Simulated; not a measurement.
## 5-layer 1T-PtS2 (AA) in a perpendicular field

Aim: how the 5-layer 1T-PtS2 (AA) screens a field along its normal, and what the field does to its bands. A positive field points along +c.

Main program and level: unnamed code; plane-wave DFT, PBE-D3(BJ), built-in PAW.

### 1. The starting structure

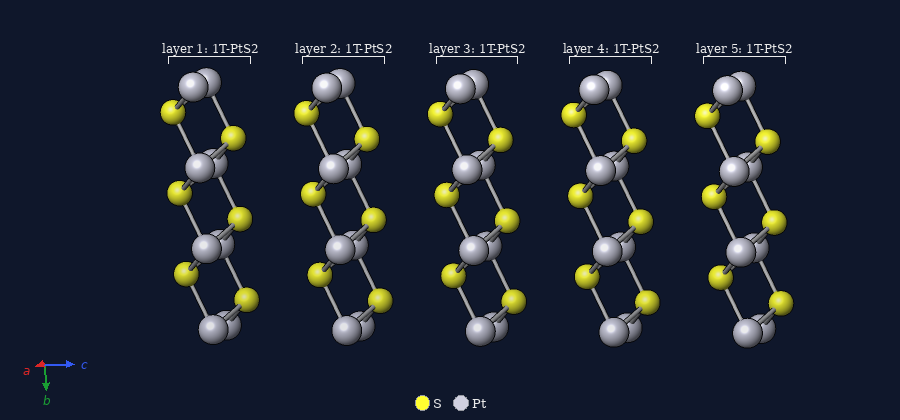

The starting structure, seen from the side, with the c axis across the page (sulfur yellow, platinum light grey). 1×3×1 cells are drawn. Some periodic images of atoms are drawn too.

The cell holds 15 atoms: 10 S and 5 Pt. Cell: a = 3.570 Å, b = 3.570 Å, c = 75.170 Å, α = 90.0°, β = 90.0°, γ = 120.0°. Regions: layer 1: 1T-PtS2, 3 atoms (2 S and 1 Pt); layer 2: 1T-PtS2, 3 atoms (2 S and 1 Pt); layer 3: 1T-PtS2, 3 atoms (2 S and 1 Pt); layer 4: 1T-PtS2, 3 atoms (2 S and 1 Pt); layer 5: 1T-PtS2, 3 atoms (2 S and 1 Pt). Vacuum lies along c.

### 2. Relaxing the slab

The starting cell is a guess, so the in-plane lattice and the atoms are relaxed first, with the slab cut off from its images along the normal.

Contents of input.yaml:

```yaml
crystal:
  lattice:
    - [3.57, 0.0, 0.0]
    - [-1.785, 3.0917106915, 0.0]
    - [0.0, 0.0, 75.1704319631]
  atoms:
    - { symbol: S, position: [0.6666666667, 0.3333333333, 0.353197385] }
    - { symbol: Pt, position: [0.0, 0.0, 0.3665941844] }
    - { symbol: S, position: [0.3333333333, 0.6666666667, 0.3799909838] }
    - { symbol: S, position: [0.6666666667, 0.3333333333, 0.4199002928] }
    - { symbol: Pt, position: [0.0, 0.0, 0.4332970922] }
    - { symbol: S, position: [0.3333333333, 0.6666666667, 0.4466938916] }
    - { symbol: S, position: [0.6666666667, 0.3333333333, 0.4866032006] }
    - { symbol: Pt, position: [0.0, 0.0, 0.5] }
    - { symbol: S, position: [0.3333333333, 0.6666666667, 0.5133967994] }
    - { symbol: S, position: [0.6666666667, 0.3333333333, 0.5533061084] }
    - { symbol: Pt, position: [0.0, 0.0, 0.5667029078] }
    - { symbol: S, position: [0.3333333333, 0.6666666667, 0.5800997072] }
    - { symbol: S, position: [0.6666666667, 0.3333333333, 0.6200090162] }
    - { symbol: Pt, position: [0.0, 0.0, 0.6334058156] }
    - { symbol: S, position: [0.3333333333, 0.6666666667, 0.646802615] }
  periodic: [true, true, false]
kpoints:
  mp_grid: { grid: [12, 12, 1] }
hamiltonian:
  xc: pbe
  dispersion: d3bj
scf:
  occupations: { method: fermi_dirac, width: 0.05 }
  convergence: { dr2_threshold: 1.0e-09 }
relax:
  f_tol: 0.004
  max_steps: 90
  cell: {}
output:
  write_potential: true
  write_density: true
  volumetric_format: npy
```

The run is started by

```bash
> dft run input.yaml --threads 4 --pin off --max-ram 12288MiB --backend cpu --events-out ev --progress --plain --runs-dir out
```

Numbers of over 12 decimals in the logs are rounded to 6 here.

The log of the run:

```text
Warning: relax.cell: scf.convergence.dr2_threshold = 1e-9 eV is looser than the 1.4584167375e-10 eV advised for a relaxation that steers and ends on the stress (1e-10 eV for each atom of the cell: 15, times the square of relax.cell.stress_2d_tol = 0.05 N/m over 32.1 Å (the atoms' height at the walk's start and 5 Å past either face), 1.559e-2 GPa, over a crystal's default 0.05). What an SCF threshold leaves in a stress goes as its square root, and in the free energy as the threshold itself, and one threshold admits the most on a small cell: [figures from the program's tests cut] Set scf.convergence.dr2_threshold to 1.4584167375e-10 eV or tighter. [rest of the remark cut]
Engine: dft, x86_64-unknown-linux-gnu
Pseudopotentials: kind: paw
Pseudopotential: S, paw, valence charge 6, recommended cutoff 420 eV (normal), S.paw
Pseudopotential: Pt, paw, valence charge 18, recommended cutoff 420 eV (normal), Pt.paw
Functional definition: PBE
  parameter kappa = 0.804
  parameter beta = 0.066725
  exchange = pbe_x(kappa = kappa, mu = beta*pi^2/3)
  correlation = pbe_c(beta = beta)
Crystal: 15 atoms, lattice volume = 829.687 Å³
Basis set: ecut = 420 eV, 15977 PW (Γ), exchange–correlation on 48×48×1024 points (8 copies of the dense FFT grid, shifted against one another)
Bands: 90, of which v1, the nominal top of the filled ones, is band 75 counted from 1 (74 counted from 0)
Symmetry: 12 space group operations
Space group: P-3m1 (ITA 164), of the structure as read, at distance tolerance 9.4e-5 Å
k-points: 19 of 144
Non-local potential: S, projectors of the file, l = 0: 2, l = 1: 2, l = 2: 2
Non-local potential: Pt, projectors of the file, l = 0: 3, l = 1: 2, l = 2: 2, l = 3: 1
PAW form: soft (Blöchl's): semilocal exchange-correlation on the pseudo side does not see the compensation charge
PAW one-centre angular grid: S, 110 points (default); XC on 64 Gauss nodes
PAW one-centre angular grid: Pt, 590 points (default); XC on 64 Gauss nodes
Initial density: superposition of atomic densities (neutral atoms: chi_scale 0, normalization atom), corrected by the library's trained network
Initial wavefunctions: pseudopotential atomic-orbital guess
Functional: x = pbe(κ = 0.804, μ = 0.219515), c = pbe(β = 0.066725)
SCF iter   1: F=—  HF=-71643.607607 eV  |F-HF|=—  |Δ(HF+E_count)|=         —  Δρ=2.55e-3  dr2=9.89e-2  ethr=1.77e-3  ⟨swp⟩=16.1  Hψ=12793  notcnv=0  defer=11
preconditioner: auto → Resta (q_TF=auto, 2.052 Å⁻¹)  ε∞=3.1  [insulator: Δε(μ)=1.034 eV  Ē_g=9.372 eV  σ=0.050 eV  W_gap=1.00  n_scr=90 (ndim 8)  ℏωp=13.5 eV  f_vac=0.662  D(μ)=0.00/eV (n_scr^D=0)  ε∞_Penn≈3.1  vacuum switching on, ρ_ref=6.4e-3 e/Å³]
SCF iter   2: F=—  HF=-71643.588411 eV  |F-HF|=—  |Δ(HF+E_count)|=   1.92e-2  Δρ=1.30e-3  dr2=1.40e-2  ethr=6.59e-5  ⟨swp⟩=3.7  Hψ=4436  notcnv=0  defer=96
SCF iter   3: F=—  HF=-71643.588648 eV  |F-HF|=—  |Δ(HF+E_count)|=   2.37e-4  Δρ=5.91e-4  dr2=5.48e-3  ethr=9.32e-6  ⟨swp⟩=3.2  Hψ=3796  notcnv=0  defer=96
SCF iter   4: F=—  HF=-71643.588351 eV  |F-HF|=—  |Δ(HF+E_count)|=   2.97e-4  Δρ=2.19e-4  dr2=4.58e-4  ethr=3.65e-6  ⟨swp⟩=2.4  Hψ=2742  notcnv=0  defer=96
SCF iter   5: F=—  HF=-71643.588493 eV  |F-HF|=—  |Δ(HF+E_count)|=   1.42e-4  Δρ=1.16e-4  dr2=4.41e-4  ethr=3.05e-7  ⟨swp⟩=3.9  Hψ=3977  notcnv=0  defer=96
SCF iter   6: F=—  HF=-71643.588463 eV  |F-HF|=—  |Δ(HF+E_count)|=   2.95e-5  Δρ=2.81e-5  dr2=9.81e-6  ethr=2.94e-7  ⟨swp⟩=2.3  Hψ=2228  notcnv=0  defer=96
SCF iter   7: F=—  HF=-71643.589100 eV  |F-HF|=—  |Δ(HF+E_count)|=   6.37e-4  Δρ=2.08e-5  dr2=1.36e-5  ethr=6.54e-9  ⟨swp⟩=3.8  Hψ=4521  notcnv=0  defer=96
SCF iter   8: F=—  HF=-71643.589099 eV  |F-HF|=—  |Δ(HF+E_count)|=   7.44e-7  Δρ=9.98e-6  dr2=2.49e-6  ethr=6.54e-9  ⟨swp⟩=2.3  Hψ=2367  notcnv=0  defer=96
SCF iter   9: F=—  HF=-71643.589099 eV  |F-HF|=—  |Δ(HF+E_count)|=   2.53e-7  Δρ=2.49e-6  dr2=6.76e-8  ethr=1.66e-9  ⟨swp⟩=3.6  Hψ=3555  notcnv=0  defer=96
SCF iter  10: F=—  HF=-71643.589099 eV  |F-HF|=—  |Δ(HF+E_count)|=   1.24e-8  Δρ=6.72e-7  dr2=4.79e-9  ethr=4.51e-11  ⟨swp⟩=3.5  Hψ=3995  notcnv=0  defer=96
SCF iter  11: F=—  HF=-71643.589099 eV  |F-HF|=—  |Δ(HF+E_count)|=   1.96e-9  Δρ=4.45e-7  dr2=2.40e-9  ethr=1.00e-12  ⟨swp⟩=12.8  Hψ=15162  notcnv=0
SCF iter  12: F=-71643.589099 eV  HF=-71643.589099 eV  |F-HF|=1.51e-9  |Δ(HF+E_count)|=   1.25e-9  Δρ=9.38e-8  dr2=6.70e-11  ethr=1.00e-12  ⟨swp⟩=8.1  Hψ=12109  notcnv=0
SCF 1 converged in 12 iterations: F = -71643.589099 eV  dr2 = 6.70e-11
  greatest PAW one-centre occupation: 1.000 electrons in one spin orbital (limit 2), on the Pt atom at site 7 (counted from 0), in its partial waves of l = 0
relax step   1: F+E_penalty+E_count = -71643.58909905 eV  Δ(F+E_penalty+E_count) = +0.000e0 eV  max|allowed force component| = 3.088e0 eV/Å  Δτ_max = 0.0000 Å  P = +48.192 N/m  Ω = 829.687 Å³  fix = [c, alpha, beta]  reactions: c +0.000 N/m  (12 SCF iters, accepted)
Crystal: 15 atoms, lattice volume = 837.218 Å³
Basis set: ecut = 420 eV, 16085 PW (Γ), exchange–correlation on 48×48×1024 points (8 copies of the dense FFT grid, shifted against one another)
Initial density: handed on by an earlier stage of this run
Initial wavefunctions: those handed on with the density
iter 1 solved again at ethr=2.50e-4 eV; its pass at ethr=3.10e-3 eV (dr2=3.76e-1 eV) is discarded
SCF iter   1: F=—  HF=-71646.818476 eV  |F-HF|=—  |Δ(HF+E_count)|=         —  Δρ=9.16e-3  dr2=4.13e-1  ethr=2.50e-4  ⟨swp⟩=3.5  Hψ=11233  notcnv=0
preconditioner: auto → Resta (q_TF=auto, 2.048 Å⁻¹)  ε∞=3.4  [insulator: Δε(μ)=0.672 eV  Ē_g=8.617 eV  σ=0.050 eV  W_gap=1.00  n_scr=90 (ndim 8)  ℏωp=13.5 eV  f_vac=0.658  D(μ)=0.01/eV (n_scr^D=0)  ε∞_Penn≈3.4  vacuum switching on, ρ_ref=5.4e-3 e/Å³]
SCF iter   2: F=—  HF=-71646.750737 eV  |F-HF|=—  |Δ(HF+E_count)|=   6.77e-2  Δρ=5.05e-3  dr2=1.27e-1  ethr=2.50e-4  ⟨swp⟩=2.8  Hψ=2848  notcnv=0
SCF iter   3: F=—  HF=-71646.739655 eV  |F-HF|=—  |Δ(HF+E_count)|=   1.11e-2  Δρ=2.30e-3  dr2=4.34e-2  ethr=8.49e-5  ⟨swp⟩=2.9  Hψ=3474  notcnv=0  defer=30
SCF iter   4: F=—  HF=-71646.739110 eV  |F-HF|=—  |Δ(HF+E_count)|=   5.45e-4  Δρ=8.13e-4  dr2=3.44e-2  ethr=2.90e-5  ⟨swp⟩=2.8  Hψ=2998  notcnv=0  defer=48
SCF iter   5: F=—  HF=-71646.736458 eV  |F-HF|=—  |Δ(HF+E_count)|=   2.65e-3  Δρ=3.73e-4  dr2=8.41e-4  ethr=2.30e-5  ⟨swp⟩=2.3  Hψ=2345  notcnv=0  defer=48
SCF iter   6: F=—  HF=-71646.736917 eV  |F-HF|=—  |Δ(HF+E_count)|=   4.59e-4  Δρ=2.28e-4  dr2=2.65e-3  ethr=5.61e-7  ⟨swp⟩=3.4  Hψ=4128  notcnv=0  defer=50
[...]
relax step   6: F+E_penalty+E_count = -71646.89726001 eV  Δ(F+E_penalty+E_count) = -3.157e-3 eV  max|allowed force component| = 4.063e-2 eV/Å  Δτ_max = 0.1955 Å  P = -0.199 N/m  Ω = 832.330 Å³  energy of the carried Pulay correction = -2.149e-4 eV  fix = [c, alpha, beta]  reactions: c -0.000 N/m  (12 SCF iters, accepted)
[...]
relax step   7: F+E_penalty+E_count = -71646.89860694 eV  Δ(F+E_penalty+E_count) = -1.347e-3 eV  max|allowed force component| = 1.520e-2 eV/Å  Δτ_max = 0.0679 Å  P = -0.046 N/m  Ω = 832.058 Å³  energy of the carried Pulay correction = -1.927e-4 eV  fix = [c, alpha, beta]  reactions: c -0.000 N/m  (12 SCF iters, accepted)
[...]
relax step   8: F+E_penalty+E_count = -71646.89933738 eV  Δ(F+E_penalty+E_count) = -7.304e-4 eV  max|allowed force component| = 4.983e-3 eV/Å  Δτ_max = 0.0272 Å  P = -0.008 N/m  Ω = 831.518 Å³  energy of the carried Pulay correction = -1.489e-4 eV  fix = [c, alpha, beta]  reactions: c -0.000 N/m  (10 SCF iters, accepted)
[...]
relax step   9: F+E_penalty+E_count = -71646.89935144 eV  Δ(F+E_penalty+E_count) = -1.406e-5 eV  max|allowed force component| = 1.809e-3 eV/Å  Δτ_max = 0.0088 Å  P = -0.010 N/m  Ω = 831.615 Å³  energy of the carried Pulay correction = -1.568e-4 eV  fix = [c, alpha, beta]  reactions: c -0.000 N/m  (9 SCF iters, accepted)
Initial wavefunctions: pseudopotential atomic-orbital guess (no wavefunctions were taken with the density)
iter 1 solved again at ethr=7.06e-8 eV; its pass at ethr=3.10e-3 eV (dr2=1.06e-4 eV) is discarded
SCF iter   1: F=—  HF=-71646.898511 eV  |F-HF|=—  |Δ(HF+E_count)|=         —  Δρ=1.58e-5  dr2=5.95e-8  ethr=7.06e-8  ⟨swp⟩=6.3  Hψ=20833  notcnv=0
preconditioner: auto → LDOS  [insulator: Δε(μ)=0.381 eV  Ē_g=8.628 eV  σ=0.050 eV  W_gap=0.90  n_scr=90 (ndim 8)  ℏωp=13.5 eV  f_vac=0.674  D(μ)=0.10/eV (n_scr^D=2)  ε∞_Penn≈3.4  β→1.0]
SCF iter   2: F=—  HF=-71646.899476 eV  |F-HF|=—  |Δ(HF+E_count)|=   9.65e-4  Δρ=1.59e-6  dr2=1.84e-8  ethr=3.97e-11  ⟨swp⟩=5.3  Hψ=6795  notcnv=0  defer=1
SCF iter   3: F=—  HF=-71646.899473 eV  |F-HF|=—  |Δ(HF+E_count)|=   2.87e-6  Δρ=6.97e-7  dr2=1.01e-8  ethr=1.23e-11  ⟨swp⟩=3.2  Hψ=3618  notcnv=0  defer=1
SCF iter   4: F=—  HF=-71646.899475 eV  |F-HF|=—  |Δ(HF+E_count)|=   2.44e-6  Δρ=3.05e-7  dr2=3.64e-9  ethr=6.74e-12  ⟨swp⟩=2.6  Hψ=2814  notcnv=0  defer=1
SCF iter   5: F=-71646.899476 eV  HF=-71646.899475 eV  |F-HF|=2.31e-7  |Δ(HF+E_count)|=   1.99e-7  Δρ=1.07e-7  dr2=2.10e-10  ethr=1.00e-12  ⟨swp⟩=16.5  Hψ=16203  notcnv=0
SCF 10 converged in 5 iterations: F = -71646.899476 eV  dr2 = 2.10e-10
relax step  10: F+E_penalty+E_count = -71646.89947568 eV  Δ(F+E_penalty+E_count) = -1.242e-4 eV  max|allowed force component| = 1.802e-3 eV/Å  Δτ_max = 0.0000 Å  P = -0.029 N/m  Ω = 831.615 Å³  fix = [c, alpha, beta]  reactions: c -0.000 N/m  stress off target by 2.94e-2 N/m on what of the cell is left free  SCF on the basis re-selected at this cell (its energy is not comparable with the rows above)  (5 SCF iters)
basis re-selected at this cell: Δ(F+E_penalty+E_count) = -1.242e-4 eV, ΔP = -0.020 N/m vs the last step (what re-selecting the basis moved, of the pressure what is left beyond the Pulay correction that the steps carried, after the strain that the cell walked since its last selection, with what the two solves' SCF thresholds leave and, on support functions, any second-order correction that the steps lacked; it is no m [...]
WARN: The output density's exchange-correlation potential varies sharply where the density is thin. Do not read a vacuum level from v_tot or v_xc, or from such a field of the output density. On a cell that repeats whose density bears no net charge and no dipole along the vacuum's axis use v_es (v_loc + v_h of the components); under efield.dipole_correction with no amplitude use v_es + v_field, which holds any externa [...]
SCF converged after 5 iterations
Free energy (F): -71646.899476 eV
Harris-Foulkes:  -71646.899475 eV  (|F-HF|=2.31e-7)
Internal energy: -71646.897924 eV  (E = F + TS)
E sigma→0 (E₀):  -71646.898700 eV
Entropy (-TS):   -0.001551 eV (-0.103 meV/atom)
Fermi energy:    -5.102720 eV
--- Per-component energies (eV) ---
  E_band       = -4058.611188
  E_kinetic    = 4253.608778
  E_local      = -2049871.629105  (includes V_loc(G=0)·N_el)
  E_nonlocal   = 1276.794698
  E_hartree    = 1022081.029455
  E_xc         = -2281.350160
  E_vxc        = -2390.845624  (∫ρ·V_xc dr)
  E_paw        = -53269.497513  (= ΣΔE_a)
  E_vpaw       = -1488.603616  (= ΣTr[D̂ρ^β])
  E_aug_tail   = 0.000956  (compensation charges beyond the density's cutoff)
  E_ewald      = 1006170.324203
  E_disp       = -6.179235  (pairwise vdW)
  E_smearing   = -0.001551  (= −TS)
  E_closure    = -0.000000  (closes the sum)
  Σ components = -71646.899476   (vs F -71646.899476, Δ=0.00e0)
--- Forces (eV/Å), atoms counted from 1 ---
  atom   1  S      0.00000000     0.00000000     0.00093631
  atom   2  Pt    -0.00000000    -0.00000000    -0.00180248
  atom   3  S     -0.00000000    -0.00000000     0.00110656
  atom   4  S      0.00000000     0.00000000    -0.00076206
  atom   5  Pt    -0.00000000    -0.00000000     0.00100125
  atom   6  S     -0.00000000    -0.00000000    -0.00046824
  atom   7  S      0.00000000     0.00000000     0.00009932
  atom   8  Pt    -0.00000000    -0.00000000     0.00000000
  atom   9  S     -0.00000000    -0.00000000    -0.00009932
  atom  10  S      0.00000000     0.00000000     0.00046824
  atom  11  Pt    -0.00000000     0.00000000    -0.00100125
  atom  12  S     -0.00000000    -0.00000000     0.00076206
  atom  13  S      0.00000000     0.00000000    -0.00110656
  atom  14  Pt     0.00000000     0.00000000     0.00180248
  atom  15  S     -0.00000000    -0.00000000    -0.00093631
  max |Σ_I F_I| component: 4.19e-17 eV/Å
--- 2D stress c σ (N/m, compression-positive) ---
       -0.029446      -0.000000      -0.000000
       -0.000000      -0.029446       0.000000
       -0.000000       0.000000      -0.000000
  P = ½ c Tr σ = -0.0294 N/m
--- Band table (eV; the first three rows and the last of 19) ---
  k-point 0: bands = [... 71 lower, -6.4655, -6.1053, -5.6313, -5.2129, -3.7956, -3.7956, -3.5615, -3.5615, ... 11 higher]
  k-point 1: bands = [... 71 lower, -5.9193, -5.7148, -5.5067, -5.3230, -4.0219, -3.9457, -3.8780, -3.6887, ... 11 higher]
  k-point 2: bands = [... 71 lower, -6.1632, -5.8374, -5.6026, -5.3910, -4.3065, -4.2049, -4.2032, -4.0999, ... 11 higher]
  k-point 18: bands = [... 71 lower, -7.0943, -7.0943, -6.9630, -6.9630, -4.8041, -4.8041, -4.4954, -4.4954, ... 11 higher]
  the weakly bound empty levels are not read free of the cell's end (no_gap_told)
--- Relaxed structure (9 steps of the walk, 9 accepted, 1 SCFs on fresh bases) ---
  F+E_penalty+E_count = -71646.89947568 eV   max|allowed force component| = 1.802e-3 eV/Å   (the final SCF, on the basis selected at the relaxed cell)
  cell:  # Å, volume = 831.6148 Å³
    - [3.574146, 0.0, 0]
    - [-1.787073, 3.095301, 0]
    - [0, 0, 75.1704319631]
  atoms:
    - { symbol: S, position: [0.666667, 0.333333, 0.358763] }
    - { symbol: Pt, position: [0, 0, 0.375180] }
    - { symbol: S, position: [0.333333, 0.666667, 0.391166] }
    - { symbol: S, position: [0.666667, 0.333333, 0.421583] }
    - { symbol: Pt, position: [0, 0, 0.437704] }
    - { symbol: S, position: [0.333333, 0.666667, 0.453813] }
    - { symbol: S, position: [0.666667, 0.333333, 0.483884] }
    - { symbol: Pt, position: [0, 0, 0.500000] }
    - { symbol: S, position: [0.333333, 0.666667, 0.516116] }
    - { symbol: S, position: [0.666667, 0.333333, 0.546187] }
    - { symbol: Pt, position: [0, 0, 0.562296] }
    - { symbol: S, position: [0.333333, 0.666667, 0.578417] }
    - { symbol: S, position: [0.666667, 0.333333, 0.608834] }
    - { symbol: Pt, position: [0, 0, 0.624820] }
    - { symbol: S, position: [0.333333, 0.666667, 0.641237] }
```

It took 5.6 min on 4 threads of Intel Xeon Platinum 8175M at 2.50GHz (Skylake/Cascade Lake), shared host; peak memory 2.5 GiB.

Relaxation path:

| step | energy less that of the first step (eV) | largest force component (eV/Å) | volume (Å³) |
| --- | --- | --- | --- |
| 1 | 0.0000 | 3.0884 | 829.69 |
| 2 | -3.1483 | 0.4187 | 837.22 |
| 3 | -3.2578 | 0.1225 | 818.76 |
| 4 | -3.2857 | 0.0555 | 824.68 |
| 5 | -3.3050 | 0.0147 | 829.42 |
| 6 | -3.3082 | 0.0406 | 832.33 |
| 7 | -3.3095 | 0.0152 | 832.06 |
| 8 | -3.3102 | 0.0050 | 831.52 |
| 9 | -3.3103 | 0.0018 | 831.61 |
| 10* | -3.3104 | 0.0018 | 831.61 |

Relaxation steps marked * repeat the geometry before them on a plane-wave basis chosen anew for their cell, so energy and pressure can jump there.

Forces are held to the 12 operations that the run works with; a distortion that breaks them can't arise in this run.

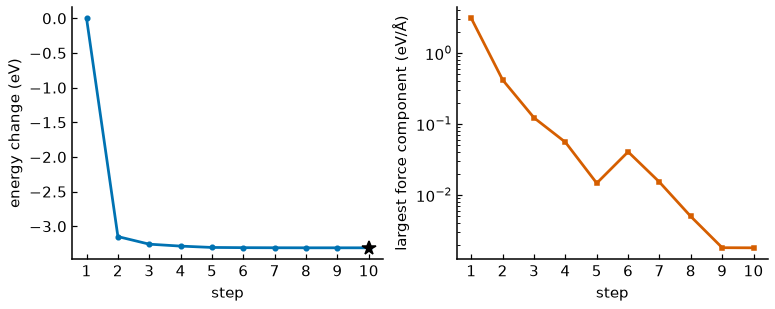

Energy and largest force along the relaxation. Stars mark steps on a basis chosen anew.

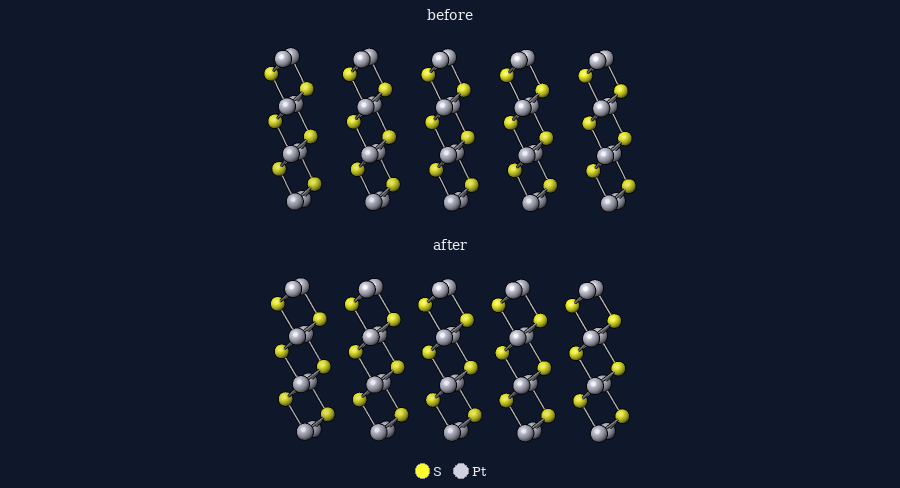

Before and after, at one scale.

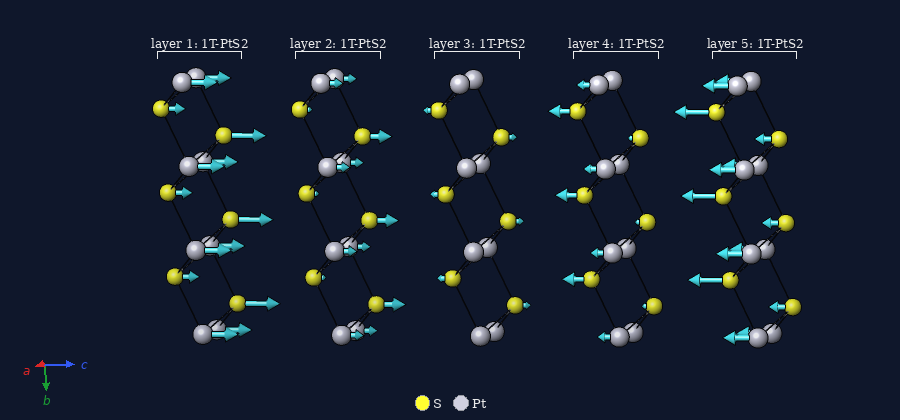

Displacements in the relaxation, exaggerated, measured against the changing cell; the longest in the cell stands for 0.84 Å. 1×3×1 cells are drawn. Some periodic images of atoms are drawn too.

| cell as run | before | after | change |
| --- | --- | --- | --- |
| a (Å) | 3.570 | 3.574 | +0.1 % |
| b (Å) | 3.570 | 3.574 | +0.1 % |

The atoms that moved most (Å, along periodic axes as changes of fractional coordinates times the final cell, across vacuum about the mean position):

| atom | dx | dy | dz | length |
| --- | --- | --- | --- | --- |
| S13 | 0.000 | 0.000 | -0.840 | 0.840 |
| S3 | 0.000 | 0.000 | 0.840 | 0.840 |
| Pt14 | 0.000 | 0.000 | -0.645 | 0.645 |
| Pt2 | 0.000 | 0.000 | 0.645 | 0.645 |
| S6 | 0.000 | 0.000 | 0.535 | 0.535 |
| S10 | 0.000 | 0.000 | -0.535 | 0.535 |
| S15 | 0.000 | 0.000 | -0.418 | 0.418 |
| S1 | 0.000 | 0.000 | 0.418 | 0.418 |

Numbers from this step:

- energy at zero smearing: -71646.8987 eV

The lattice constant a goes from 3.570 to 3.574 Å.

[end of part 1 of 4]

[Logs are printed without paths, hosts, clocks, repeated set-up lines and the standing remarks that a program may print on its own settings, such as how far it seeks lower states.]

[Hosts, paths, dates, database ids (printed as entryN), source tags and the programs' standing remarks are cut or masked in the printed files.]

[Maps of the electrostatic potential energy from the program leave out the sawtooth potential of an applied field or a dipole correction, so their vacuum need not be flat; planar profiles and work functions include it.]
